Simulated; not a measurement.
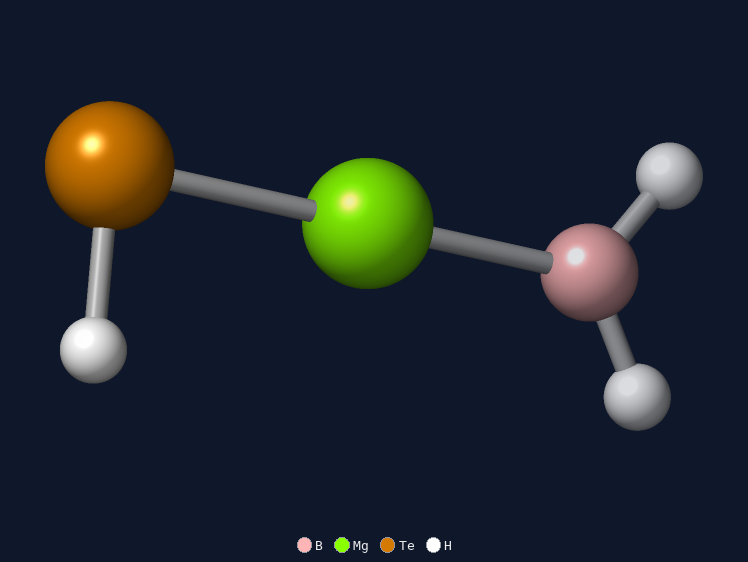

The computed structure is the end point of a PBE0-D4/def2-TZVP optimisation. No frequency run is at hand to confirm it as a minimum. Method: RKS PBE0-D4/def2-TZVPP, core potentials on Te.

Predict the main results.

The species is BH₃MgTe (`[BH2][Mg][TeH]`).
- HOMO energy (Kohn–Sham orbital): −6.22 eV
- LUMO energy (Kohn–Sham orbital): −2.50 eV
- HOMO–LUMO gap: 3.72 eV

Run time: the PBE0-D4/def2-TZVPP run behind this (6 atoms in its input) took 2.3 s on 2 threads of Arm Neoverse V2. The host was shared with other jobs. The program was a development build.
